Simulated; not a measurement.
Si: nudged elastic band (part 1 of 3)

- system: Si (defect cell, 17 atoms in the cell)
- method: DFT PBE, scalar-relativistic, plane waves, PAW, PAW set soft_1, no spin polarisation

It belongs to a series of runs on one base structure; here: band between the two ends. Figures and captions count atoms from 1; the log counts them from 0 in places.

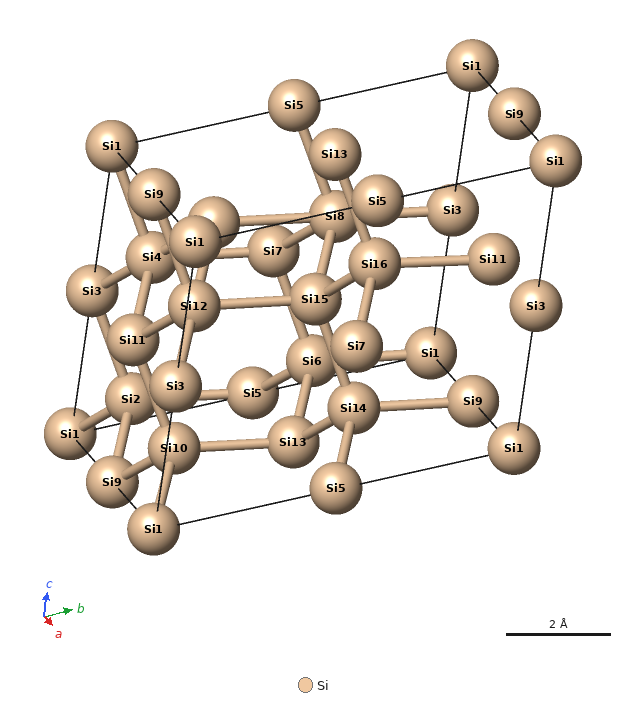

**Figure 1.** The input geometry (ball-and-stick view of the cell of the calculation, seen slightly off an axis; atoms are numbered from 1 in the order of the input). An atom can appear more than once, as a periodic image.

**Input file**
```yaml
crystal:
  lattice:
    - [0.0, 5.43, 5.43]
    - [5.43, 0.0, 5.43]
    - [5.43, 5.43, 0.0]
  atoms:
    - { symbol: Si, position: [-0.00326614, -0.00251618, 0.00271875] }
    - { symbol: Si, position: [0.12254544, 0.12319798, 0.13135827] }
    - { symbol: Si, position: [-0.00036645, 0.00020234, 0.49996341] }
    - { symbol: Si, position: [0.12226663, 0.12364294, 0.62248959] }
    - { symbol: Si, position: [-0.0033799, 0.5033669, 0.00287249] }
    - { symbol: Si, position: [0.12613574, 0.62522033, 0.12383499] }
    - { symbol: Si, position: [-0.0038696, 0.5038649, 0.49627831] }
    - { symbol: Si, position: [0.12228709, 0.6316204, 0.6226127] }
    - { symbol: Si, position: [0.50263428, -0.00263248, 0.00284921] }
    - { symbol: Si, position: [0.62415362, 0.12656869, 0.12444433] }
    - { symbol: Si, position: [0.50248069, -0.0024728, 0.49693757] }
    - { symbol: Si, position: [0.6310291, 0.1231821, 0.62282018] }
    - { symbol: Si, position: [0.49971781, 0.50032166, -0.00016962] }
    - { symbol: Si, position: [0.6240453, 0.62512698, 0.12441067] }
    - { symbol: Si, position: [0.50254183, 0.50327868, 0.49690655] }
    - { symbol: Si, position: [0.62360047, 0.62526586, 0.62619924] }
    - { symbol: Si, position: [0.24940628, 0.2504784, 0.74982206] }
basis:
  ecutwfc: 420.0
kpoints:
  mp_grid: { grid: [2, 2, 2] }
hamiltonian:
  xc: pbe
  pseudopotentials: { kind: paw, paw: { folder: soft_1 } }
scf:
  occupations: { method: gaussian, width: 0.02 }
  lower_state_search: "off"
neb:
  images: 5
  f_tol: 0.05
  initial_path: idpp
  max_iterations: 80
  final_atoms:
    - { symbol: Si, position: [0.00040135, 0.00045338, 0.00041989] }
    - { symbol: Si, position: [0.12515176, 0.12481705, 0.12505361] }
    - { symbol: Si, position: [0.00036739, 0.00041476, 0.49882238] }
    - { symbol: Si, position: [0.1216522, 0.12223919, 0.62807888] }
    - { symbol: Si, position: [0.00047312, 0.49852104, 0.00049557] }
    - { symbol: Si, position: [0.1218237, 0.62803681, 0.1219941] }
    - { symbol: Si, position: [-0.00733621, 0.50244711, 0.50244671] }
    - { symbol: Si, position: [0.12177436, 0.62799573, 0.62815305] }
    - { symbol: Si, position: [0.49894865, 0.00036472, 0.00033846] }
    - { symbol: Si, position: [0.6280978, 0.12216528, 0.12174971] }
    - { symbol: Si, position: [0.50178442, -0.00535844, 0.50178476] }
    - { symbol: Si, position: [0.62806936, 0.12210313, 0.62800764] }
    - { symbol: Si, position: [0.50225251, 0.50225257, -0.00674891] }
    - { symbol: Si, position: [0.62816298, 0.62794541, 0.12187983] }
    - { symbol: Si, position: [0.50209936, 0.50210778, 0.50209512] }
    - { symbol: Si, position: [0.62414081, 0.62602941, 0.62470135] }
    - { symbol: Si, position: [0.37408815, 0.37606626, 0.3746972] }
  order_check: true
```

Command:
```bash
dft run input.yaml --threads 1 --pin off --max-ram 3072MiB --backend cpu --events-out ev --progress --plain --runs-dir out
```

**What the program printed**
```
Warning: neb: disabling space-group detection — the band's intermediate images generally break the endpoint symmetry, so no spatial operation reduces the k-mesh or symmetrises the density, except that a semilocal band can use its path's symmetry ahead of convergence; time reversal is kept, so that k and −k are solved as one point where they differ and the mesh holds both, and exact exchange and, on two spinor components, a DFT+U term hold to it where the run has them: on two components no moment then forms, and a state that bears one, which a typed moment (crystal.atoms[].spin; refused beside efield: under a hybrid functional) reaches, can lie lower, under hf by electronvolts; crystal.symmetry.detect: false (a key that needs symmetry detection or time reversal refuses this as the deck is read) with time_reversal: false beside it drops time reversal too
Engine: dft, x86_64-unknown-linux-gnu
Pseudopotentials: kind: paw
Pseudopotential: Si, paw, valence charge 4, recommended cutoff 420 eV (normal), [file]
Functional definition: PBE
  parameter kappa = 0.804
  parameter beta = 0.06672455060314922
  exchange = pbe_x(kappa = kappa, mu = beta*pi^2/3)
  correlation = pbe_c(beta = beta)
NEB image 0
Crystal: 17 atoms, lattice volume = 320.206 Å³
Basis set: ecut = 420 eV, 6231 PW (Γ), exchange–correlation on 108×108×108 points (8 copies of the dense FFT grid, shifted against one another)
Bands: 51, of which v1, the nominal top of the filled ones, is band 34 counted from 1 (33 counted from 0)
Symmetry: 1 space group operations
k-points: 8
Non-local potential: Si, projectors of the file, l = 0: 2, l = 1: 2, l = 2: 1
PAW form: soft (Blöchl's): semilocal exchange-correlation on the pseudo side does not see the compensation charge
PAW one-centre angular grid: Si, 110 points (default); XC on 64 Gauss nodes
Initial density: superposition of atomic densities (chi_scale 0.1, normalization cell)
Initial wavefunctions: pseudopotential atomic-orbital guess
Functional: x = pbe(κ = 0.804, μ = 0.2195149727645171), c = pbe(β = 0.06672455060314922)
SCF iter   1: F=—  HF=-10806.164945 eV  |F-HF|=—  |Δ(HF+E_count)|=         —  Δρ=4.52e-2  dr2=6.39e0  ethr=3.10e-3  ⟨swp⟩=9.4  Hψ=2381  notcnv=0  defer=20
preconditioner: auto → Resta (q_TF=auto, 2.107 Å⁻¹)  ε∞=5.4  [insulator: Δε(μ)=0.163 eV  Ē_g=8.112 eV  σ=0.020 eV  W_gap=0.64  n_scr=58 (ndim 8)  ℏωp=17.1 eV  f_vac=0.000  D(μ)=19.25/eV (n_scr^D=180)  ε∞_Penn≈5.4]
SCF iter   2: F=—  HF=-10805.057120 eV  |F-HF|=—  |Δ(HF+E_count)|=    1.11e0  Δρ=2.61e-2  dr2=2.17e0  ethr=3.10e-3  ⟨swp⟩=1.6  Hψ=489  notcnv=0  defer=43
SCF iter   3: F=—  HF=-10804.539077 eV  |F-HF|=—  |Δ(HF+E_count)|=   5.18e-1  Δρ=2.34e-3  dr2=2.10e-2  ethr=3.10e-3  ⟨swp⟩=3.0  Hψ=662  notcnv=0  defer=43
SCF iter   4: F=—  HF=-10804.554274 eV  |F-HF|=—  |Δ(HF+E_count)|=   1.52e-2  Δρ=7.40e-4  dr2=2.51e-3  ethr=3.09e-5  ⟨swp⟩=2.8  Hψ=549  notcnv=0  defer=77
SCF iter   5: F=—  HF=-10804.556963 eV  |F-HF|=—  |Δ(HF+E_count)|=   2.69e-3  Δρ=1.26e-4  dr2=1.49e-4  ethr=3.69e-6  ⟨swp⟩=2.0  Hψ=654  notcnv=0  defer=77
SCF iter   6: F=—  HF=-10804.557014 eV  |F-HF|=—  |Δ(HF+E_count)|=   5.11e-5  Δρ=3.68e-5  dr2=1.00e-5  ethr=2.20e-7  ⟨swp⟩=2.0  Hψ=520  notcnv=0  defer=77
SCF iter   7: F=—  HF=-10804.556926 eV  |F-HF|=—  |Δ(HF+E_count)|=   8.79e-5  Δρ=7.91e-6  dr2=3.86e-7  ethr=1.47e-8  ⟨swp⟩=2.0  Hψ=565  notcnv=0  defer=77
SCF iter   8: F=-10804.556926 eV  HF=-10804.556926 eV  |F-HF|=1.40e-8  |Δ(HF+E_count)|=   3.65e-7  Δρ=2.06e-6  dr2=2.10e-8  ethr=1.47e-10  ⟨swp⟩=5.0  Hψ=1357  notcnv=0
SCF 1 converged in 8 iterations: F = -10804.556926 eV  dr2 = 2.10e-8
  greatest PAW one-centre occupation: 0.713 electrons in one spin orbital (limit 2), on the Si atom at site 16 (counted from 0), in its partial waves of l = 0
NSCF: frozen V_eff on 8 k-points
NEB image 6
SCF iter   1: F=—  HF=-10806.164155 eV  |F-HF|=—  |Δ(HF+E_count)|=         —  Δρ=4.52e-2  dr2=6.38e0  ethr=3.10e-3  ⟨swp⟩=8.9  Hψ=2322  notcnv=0  defer=24
preconditioner: auto → Resta (q_TF=auto, 2.107 Å⁻¹)  ε∞=5.4  [insulator: Δε(μ)=0.164 eV  Ē_g=8.114 eV  σ=0.020 eV  W_gap=0.67  n_scr=58 (ndim 8)  ℏωp=17.1 eV  f_vac=0.000  D(μ)=19.28/eV (n_scr^D=180)  ε∞_Penn≈5.4]
SCF iter   2: F=—  HF=-10805.057088 eV  |F-HF|=—  |Δ(HF+E_count)|=    1.11e0  Δρ=2.61e-2  dr2=2.17e0  ethr=3.10e-3  ⟨swp⟩=1.6  Hψ=491  notcnv=0  defer=39
SCF iter   3: F=—  HF=-10804.539076 eV  |F-HF|=—  |Δ(HF+E_count)|=   5.18e-1  Δρ=2.34e-3  dr2=2.09e-2  ethr=3.10e-3  ⟨swp⟩=3.0  Hψ=662  notcnv=0  defer=39
SCF iter   4: F=—  HF=-10804.554316 eV  |F-HF|=—  |Δ(HF+E_count)|=   1.52e-2  Δρ=7.33e-4  dr2=2.47e-3  ethr=3.07e-5  ⟨swp⟩=2.6  Hψ=559  notcnv=0  defer=77
SCF iter   5: F=—  HF=-10804.556969 eV  |F-HF|=—  |Δ(HF+E_count)|=   2.65e-3  Δρ=1.24e-4  dr2=1.41e-4  ethr=3.63e-6  ⟨swp⟩=2.0  Hψ=651  notcnv=0  defer=77
SCF iter   6: F=—  HF=-10804.557023 eV  |F-HF|=—  |Δ(HF+E_count)|=   5.46e-5  Δρ=3.70e-5  dr2=1.07e-5  ethr=2.07e-7  ⟨swp⟩=2.0  Hψ=520  notcnv=0  defer=77
SCF iter   7: F=—  HF=-10804.556919 eV  |F-HF|=—  |Δ(HF+E_count)|=   1.05e-4  Δρ=8.18e-6  dr2=3.78e-7  ethr=1.57e-8  ⟨swp⟩=2.1  Hψ=578  notcnv=0  defer=77
SCF iter   8: F=-10804.556919 eV  HF=-10804.556919 eV  |F-HF|=1.65e-8  |Δ(HF+E_count)|=   3.75e-7  Δρ=2.08e-6  dr2=2.06e-8  ethr=1.47e-10  ⟨swp⟩=5.0  Hψ=1377  notcnv=0
SCF 2 converged in 8 iterations: F = -10804.556919 eV  dr2 = 2.06e-8
NSCF: frozen V_eff on 8 k-points
NEB end point (image 0): max|allowed force component| = 1.696e-2 eV/Å (the criterion of neb.relax_end_points is 1.000e-2)
NEB end point (image 6): max|allowed force component| = 1.267e-2 eV/Å (the criterion of neb.relax_end_points is 1.000e-2)
NEB image 1
SCF iter   1: F=—  HF=-10805.816162 eV  |F-HF|=—  |Δ(HF+E_count)|=         —  Δρ=4.56e-2  dr2=6.43e0  ethr=3.10e-3  ⟨swp⟩=9.5  Hψ=2379  notcnv=0  defer=25
preconditioner: auto → Kerker (q_TF=auto, 2.107 Å⁻¹)  [metal: Δε(μ)=0.003 eV  Ē_g=8.095 eV  σ=0.020 eV  W_gap=0.07  n_scr=58 (ndim 8)  ℏωp=17.1 eV  f_vac=0.000  D(μ)=15.31/eV (n_scr^D=136)]
SCF iter   2: F=—  HF=-10804.803539 eV  |F-HF|=—  |Δ(HF+E_count)|=    1.01e0  Δρ=2.79e-2  dr2=2.63e0  ethr=3.10e-3  ⟨swp⟩=1.0  Hψ=472  notcnv=0  defer=36
preconditioner: auto → Resta (q_TF=auto, 2.107 Å⁻¹)  ε∞=5.5  [insulator: Δε(μ)=0.040 eV  Ē_g=8.044 eV  σ=0.020 eV  W_gap=0.84  n_scr=58 (ndim 8)  ℏωp=17.1 eV  f_vac=0.000  D(μ)=7.78/eV (n_scr^D=58)  ε∞_Penn≈5.5]
SCF iter   3: F=—  HF=-10804.147981 eV  |F-HF|=—  |Δ(HF+E_count)|=   6.56e-1  Δρ=3.25e-3  dr2=4.43e-2  ethr=3.10e-3  ⟨swp⟩=3.2  Hψ=658  notcnv=0  defer=36
SCF iter   4: F=—  HF=-10804.170390 eV  |F-HF|=—  |Δ(HF+E_count)|=   2.24e-2  Δρ=1.17e-3  dr2=1.42e-2  ethr=6.51e-5  ⟨swp⟩=3.0  Hψ=607  notcnv=0  defer=80
SCF iter   5: F=—  HF=-10804.172127 eV  |F-HF|=—  |Δ(HF+E_count)|=   1.74e-3  Δρ=4.04e-4  dr2=1.40e-3  ethr=2.09e-5  ⟨swp⟩=2.9  Hψ=564  notcnv=0  defer=80
SCF iter   6: F=—  HF=-10804.172312 eV  |F-HF|=—  |Δ(HF+E_count)|=   1.85e-4  Δρ=1.41e-4  dr2=1.63e-4  ethr=2.06e-6  ⟨swp⟩=2.0  Hψ=496  notcnv=0  defer=80
SCF iter   7: F=—  HF=-10804.172357 eV  |F-HF|=—  |Δ(HF+E_count)|=   4.51e-5  Δρ=4.01e-5  dr2=7.96e-6  ethr=2.40e-7  ⟨swp⟩=2.5  Hψ=547  notcnv=0  defer=80
SCF iter   8: F=—  HF=-10804.172293 eV  |F-HF|=—  |Δ(HF+E_count)|=   6.40e-5  Δρ=9.37e-6  dr2=5.41e-7  ethr=1.17e-8  ⟨swp⟩=2.0  Hψ=667  notcnv=0  defer=80
SCF iter   9: F=-10804.172294 eV  HF=-10804.172294 eV  |F-HF|=7.37e-9  |Δ(HF+E_count)|=   5.34e-7  Δρ=2.77e-6  dr2=5.46e-8  ethr=1.47e-10  ⟨swp⟩=5.2  Hψ=1369  notcnv=0
[...]
  greatest PAW one-centre occupation: 0.709 electrons in one spin orbital (limit 2), on the Si atom at site 16 (counted from 0), in its partial waves of l = 0
NEB image 2
preconditioner: auto → Resta (q_TF=auto, 2.107 Å⁻¹)  ε∞=5.5  [insulator: Δε(μ)=0.073 eV  Ē_g=8.107 eV  σ=0.020 eV  W_gap=0.99  n_scr=58 (ndim 8)  ℏωp=17.1 eV  f_vac=0.000  D(μ)=0.54/eV (n_scr^D=0)  ε∞_Penn≈5.5]
preconditioner: auto → Kerker (q_TF=auto, 2.107 Å⁻¹)  [metal: Δε(μ)=0.019 eV  Ē_g=8.047 eV  σ=0.020 eV  W_gap=0.49  n_scr=58 (ndim 8)  ℏωp=17.1 eV  f_vac=0.000  D(μ)=19.64/eV (n_scr^D=180)]
  greatest PAW one-centre occupation: 0.701 electrons in one spin orbital (limit 2), on the Si atom at site 16 (counted from 0), in its partial waves of l = 0
NEB image 3
preconditioner: auto → Resta (q_TF=auto, 2.107 Å⁻¹)  ε∞=5.4  [insulator: Δε(μ)=0.044 eV  Ē_g=8.117 eV  σ=0.020 eV  W_gap=0.88  n_scr=58 (ndim 8)  ℏωp=17.1 eV  f_vac=0.000  D(μ)=4.54/eV (n_scr^D=14)  ε∞_Penn≈5.4]
  greatest PAW one-centre occupation: 0.699 electrons in one spin orbital (limit 2), on the Si atom at site 16 (counted from 0), in its partial waves of l = 0
NEB image 4
preconditioner: auto → Kerker (q_TF=auto, 2.107 Å⁻¹)  [metal: Δε(μ)=0.014 eV  Ē_g=8.107 eV  σ=0.020 eV  W_gap=0.38  n_scr=58 (ndim 8)  ℏωp=17.1 eV  f_vac=0.000  D(μ)=13.55/eV (n_scr^D=112)]
  greatest PAW one-centre occupation: 0.702 electrons in one spin orbital (limit 2), on the Si atom at site 16 (counted from 0), in its partial waves of l = 0
NEB image 5
preconditioner: auto → Resta (q_TF=auto, 2.107 Å⁻¹)  ε∞=5.5  [insulator: Δε(μ)=0.024 eV  Ē_g=8.095 eV  σ=0.020 eV  W_gap=0.60  n_scr=58 (ndim 8)  ℏωp=17.1 eV  f_vac=0.000  D(μ)=10.95/eV (n_scr^D=64)  ε∞_Penn≈5.5]
NEB iter   1: max|band force component| = 2.453e0 eV/Å  barrier→ = 0.9683 eV  barrier← = 0.9683 eV  Δτ_max = 0.1428 Å  (63 SCF iters)
NEB image 1
Initial density: handed on by an earlier stage of this run
Initial wavefunctions: those handed on with the density
preconditioner: auto → Kerker (q_TF=auto, 2.107 Å⁻¹)  [metal: Δε(μ)=0.018 eV  Ē_g=7.968 eV  σ=0.020 eV  W_gap=0.47  n_scr=58 (ndim 8)  ℏωp=17.1 eV  f_vac=0.000  D(μ)=13.82/eV (n_scr^D=112)]
preconditioner: auto → Resta (q_TF=auto, 2.107 Å⁻¹)  ε∞=5.6  [insulator: Δε(μ)=0.020 eV  Ē_g=7.968 eV  σ=0.020 eV  W_gap=0.53  n_scr=58 (ndim 8)  ℏωp=17.1 eV  f_vac=0.000  D(μ)=12.69/eV (n_scr^D=112)  ε∞_Penn≈5.6]
  greatest PAW one-centre occupation: 0.707 electrons in one spin orbital (limit 2), on the Si atom at site 16 (counted from 0), in its partial waves of l = 0
NEB image 2
preconditioner: auto → Kerker (q_TF=auto, 2.107 Å⁻¹)  [metal: Δε(μ)=0.014 eV  Ē_g=7.974 eV  σ=0.020 eV  W_gap=0.38  n_scr=58 (ndim 8)  ℏωp=17.1 eV  f_vac=0.000  D(μ)=16.32/eV (n_scr^D=168)]
  greatest PAW one-centre occupation: 0.695 electrons in one spin orbital (limit 2), on the Si atom at site 16 (counted from 0), in its partial waves of l = 0
NEB image 3
preconditioner: auto → Resta (q_TF=auto, 2.107 Å⁻¹)  ε∞=5.6  [insulator: Δε(μ)=0.023 eV  Ē_g=7.987 eV  σ=0.020 eV  W_gap=0.59  n_scr=58 (ndim 8)  ℏωp=17.1 eV  f_vac=0.000  D(μ)=10.04/eV (n_scr^D=64)  ε∞_Penn≈5.6]
  greatest PAW one-centre occupation: 0.692 electrons in one spin orbital (limit 2), on the Si atom at site 16 (counted from 0), in its partial waves of l = 0
NEB image 4
preconditioner: auto → Resta (q_TF=auto, 2.107 Å⁻¹)  ε∞=5.6  [insulator: Δε(μ)=0.025 eV  Ē_g=7.974 eV  σ=0.020 eV  W_gap=0.62  n_scr=58 (ndim 8)  ℏωp=17.1 eV  f_vac=0.000  D(μ)=14.95/eV (n_scr^D=136)  ε∞_Penn≈5.6]
preconditioner: auto → Kerker (q_TF=auto, 2.107 Å⁻¹)  [metal: Δε(μ)=0.010 eV  Ē_g=7.973 eV  σ=0.020 eV  W_gap=0.28  n_scr=58 (ndim 8)  ℏωp=17.1 eV  f_vac=0.000  D(μ)=26.85/eV (n_scr^D=330)]
  greatest PAW one-centre occupation: 0.697 electrons in one spin orbital (limit 2), on the Si atom at site 16 (counted from 0), in its partial waves of l = 0
```

Time and hardware: the PBE path search behind this (17 atoms in its input) took 3.6 min of wall time on one thread of AMD EPYC 9R45 (Zen 5), with a peak memory of 0.86 GiB. The host was shared, and the program was a development build.
